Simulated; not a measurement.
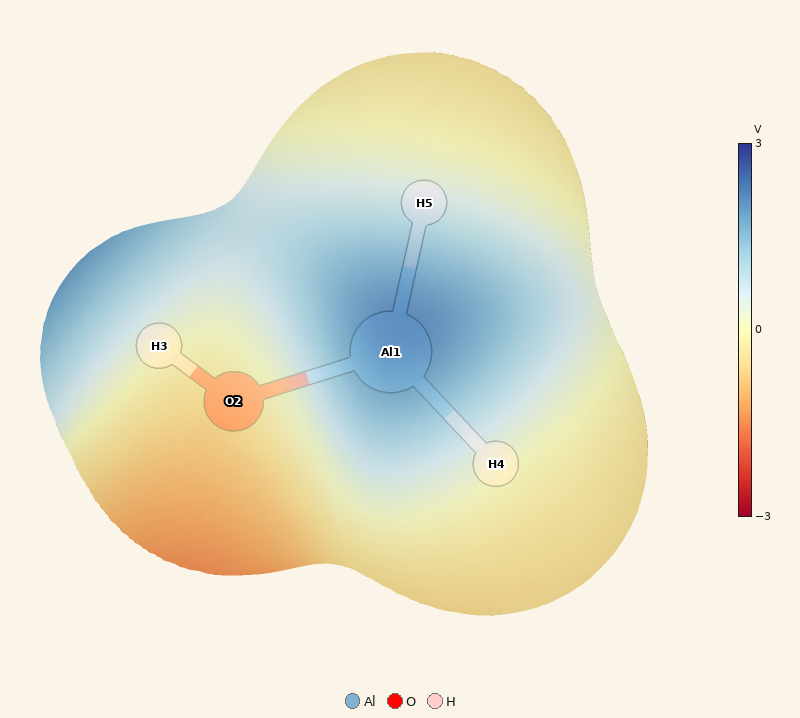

AlH3O. The electrostatic potential painted on the density surface at 0.001 e/bohr³, seen across its widest extent; red is negative and blue positive.

The calculation used RKS PBE0/def2-SVP.

```xyz
5

Al    0.4730   -0.0053    0.0529
O     0.7273   -0.1567    1.7313
H     0.0400   -0.2382    2.3941
H     1.7855    0.1293   -0.8173
H    -0.9997   -0.0105   -0.5437
```

Q: Which sites attract a positive test charge, and which a negative one?

A: A positive charge is drawn to the negative regions and a negative charge to the positive ones. The most negative region (about −1.4 V) lies over O2, the most positive (about +2.2 V) over Al1. O2 is a likely acceptor of a hydrogen bond.

Timing: the PBE0/def2-SVP relaxation behind this (5 atoms in its input) took 6.1 s of wall time on one thread of Arm Neoverse V1, with a peak memory of 0.099 GiB. The host was shared with other jobs. The program was a development build.
